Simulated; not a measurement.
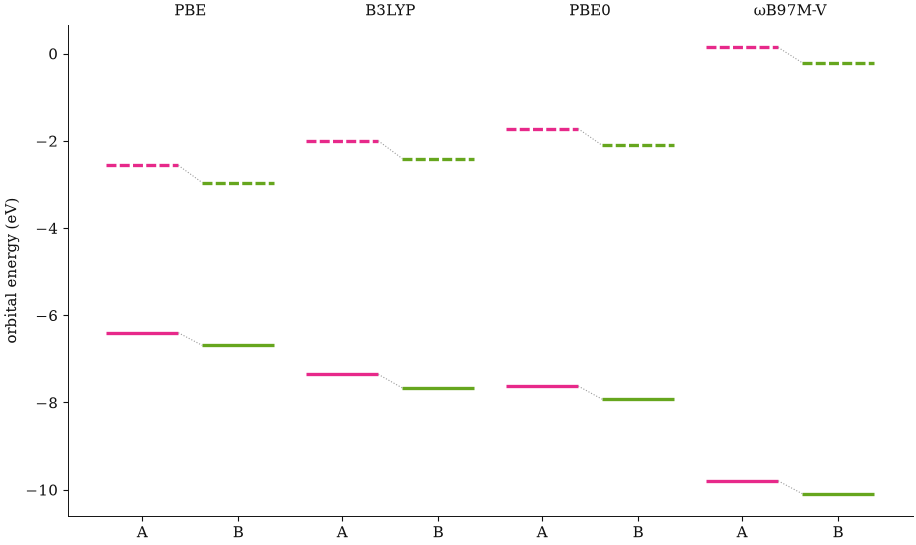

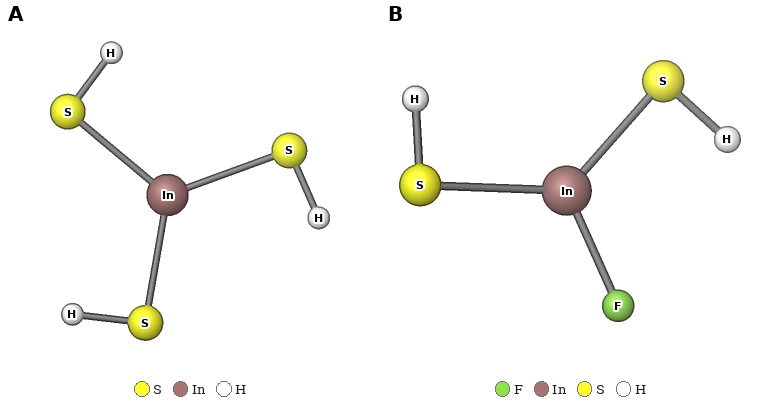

One change: A, InH₃S₃ (SMILES [SH][In]([SH])[SH]), becomes B, InH₂S₂F (SMILES [F][In]([SH])[SH]). SH on In is replaced by F. HOMO (solid) and LUMO (dashed) computed in def2-TZVPP at PBE0-D4/def2-TZVP geometries, both minima by their frequencies, gas phase. Empty levels above zero depend strongly on the basis.

Q: What does the change do to HOMO and LUMO?

A: PBE: the HOMO falls by 0.29 eV, the LUMO falls by 0.40 eV, and the separation goes from 3.84 to 3.73 eV. B3LYP: the HOMO falls by 0.31 eV, the LUMO falls by 0.41 eV, and the separation goes from 5.35 to 5.26 eV. PBE0: the HOMO falls by 0.30 eV, the LUMO falls by 0.38 eV, and the separation goes from 5.90 to 5.82 eV. ωB97M-V: the HOMO falls by 0.29 eV, the LUMO falls by 0.35 eV, and the separation goes from 9.94 to 9.88 eV.

Q: Do the functionals agree on the effect?

A: They agree on the direction for both levels; the HOMO shift lies between −0.31 and −0.29 eV and the LUMO shift between −0.41 and −0.35 eV, while the separations themselves differ by up to 6.2 eV between functionals.

Caveats: core potentials past krypton; spin-orbit coupling is left out, and with In it can shift these values.
